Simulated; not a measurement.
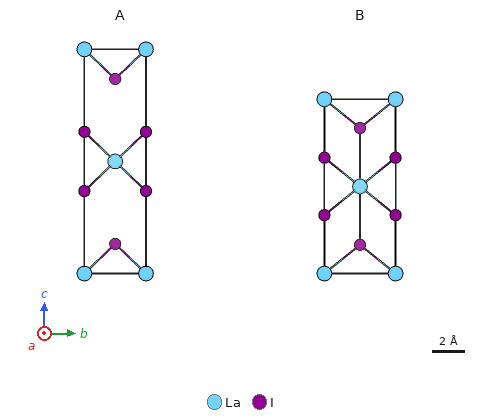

Two geometries of a crystal of LaI$_{2}$ (built on the MoSi2 type), drawn at one scale. One is the start of a relaxation, the other its converged end. Style: ball-and-stick. Shown: the conventional cell (2 times the calculation's cell), along the a axis. Lengths and directions refer to the drawn axes.

All numbers below come from an electronic-structure code, DFT PBEsol, scalar-relativistic, plane waves, PAW. Set-up: plane-wave cutoff 420 eV; k-point mesh 10 × 10 × 10; occupations gaussian; smearing width 0.05 eV; no spin polarisation; cell and atoms relaxed; force threshold 0.01 eV/Å; at most 60 steps.

Question: Which of the two is the end point?

Answer: Structure A is the relaxed one. The largest moves relative to the cell, 0.46 Å, are those of I atoms. La stays in place. The drawn cell changes as follows: a = b 4.484 → 3.877 Å (−13.5 %), c 10.974 → 14.117 Å (+28.6 %); the volume changes by −3.8 %. Some distances before and after: I–La 3.679 → 5.193 Å, I–La 3.649 → 3.316 Å. Bonds break, among them: I–La (3.68 → 5.19 Å). Bond angles that change, for instance: La–I–La 120.6° → 111.5°, La–I–La 75.8° → 71.5°. The space group stays I4/mmm (No. 139). The energy falls by 0.912 eV per cell of the calculation in 10 accepted moves (12 points after the start). The largest force component goes from 0.65 to 0.0021 eV/Å. The pressure goes from −5.12 to 0.01 GPa. The SCF was repeated twice at an unchanged geometry on a basis and grid sized afresh for the cell, which shifted the energy by 24.8 meV per cell of the calculation at most.

Limits of the set-up: an odd number of electrons was run without spin polarisation, which fails if the electron would localise; layers or molecules are held without a dispersion correction, so their spacing is unreliable.

Cost: a run of the PBEsol cell relaxation behind this (3 atoms in its input) took 32 s on 4 threads of AMD EPYC 9R45 (Zen 5), with a peak memory of 0.75 GiB. Command: `dft run input.yaml --threads 4 --pin off --max-ram 8192MiB --backend cpu --events-out ev --progress --plain --runs-dir out`. The host was shared, and the program was a development build.
